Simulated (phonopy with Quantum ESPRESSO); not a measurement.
# Atomic motion in the optical modes of WSe₂

Two layers of WSe₂. The arrows show how the atoms move in two of the vibrations at the zone centre; half a period later all arrows turn round. Modes computed with PBEsol+D3(BJ) in Quantum ESPRESSO and phonopy by finite displacements in a 1 × 1 × 1 supercell.

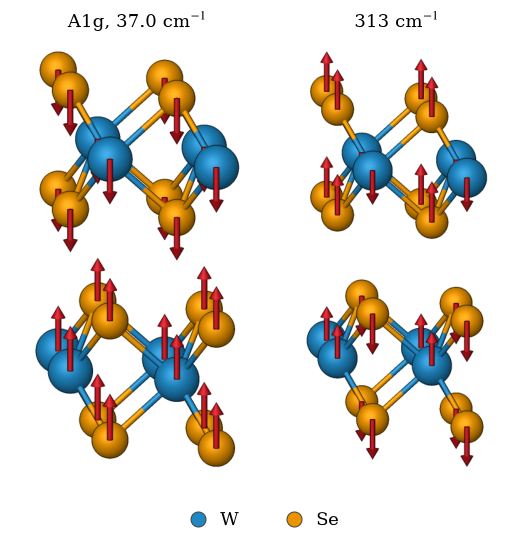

The A1g mode at 37.0 cm⁻¹: W has 55 % of the kinetic energy. The mode at 313 cm⁻¹: Se has 55 % of the kinetic energy.

Run time: 7 min on 4 threads of Arm Neoverse V2, shared host (Quantum ESPRESSO, forces on displaced supercells, PBEsol+D3(BJ), WSe2, 6 atoms, k-mesh 9×9×1, supercell 1×1×1).

[This study's Quantum ESPRESSO runs used version 7.5.]
